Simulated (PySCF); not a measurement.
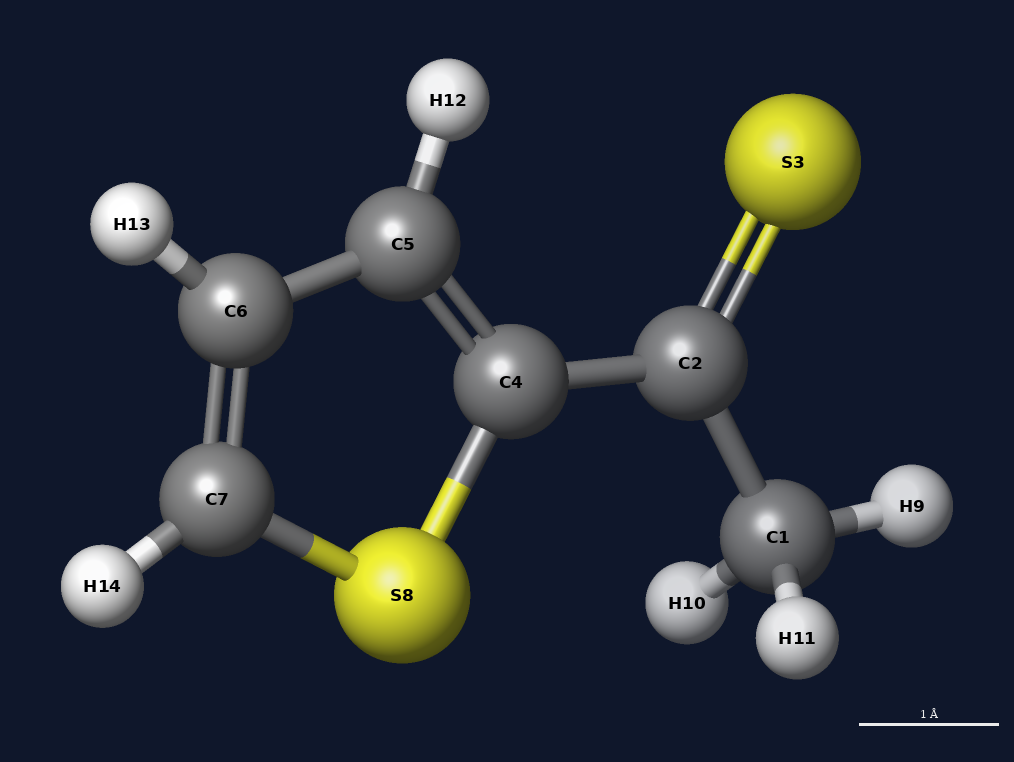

The view is orthographic, and the bar gives the scale. The computed structure is the end point of a PBE0-D3(BJ)/def2-SVP optimisation. No frequency run is at hand to confirm it as a minimum.

Reconstruct the coordinates (Å) as seen: x to the right, y up, z towards the viewer, origin at the mean of the atomic positions.

```xyz
14
C6H6S2
C    1.95  -0.91  -1.15
C    1.32   0.34  -0.62
S    2.06   1.80  -0.77
C    0.02   0.21   0.02
C   -0.76   1.21   0.58
C   -1.97   0.72   1.13
C   -2.10  -0.64   0.98
S   -0.76  -1.33   0.18
H    2.92  -0.69  -1.61
H    1.30  -1.39  -1.90
H    2.09  -1.64  -0.34
H   -0.43   2.25   0.58
H   -2.72   1.35   1.61
H   -2.93  -1.27   1.30
```

The PBE0-D3(BJ)/def2-SVP geometry optimisation behind this (14 atoms in its input) took 70 s of wall time on one thread of Arm Neoverse V1, with a peak memory of 0.59 GiB. The host was shared, so the time is rough.
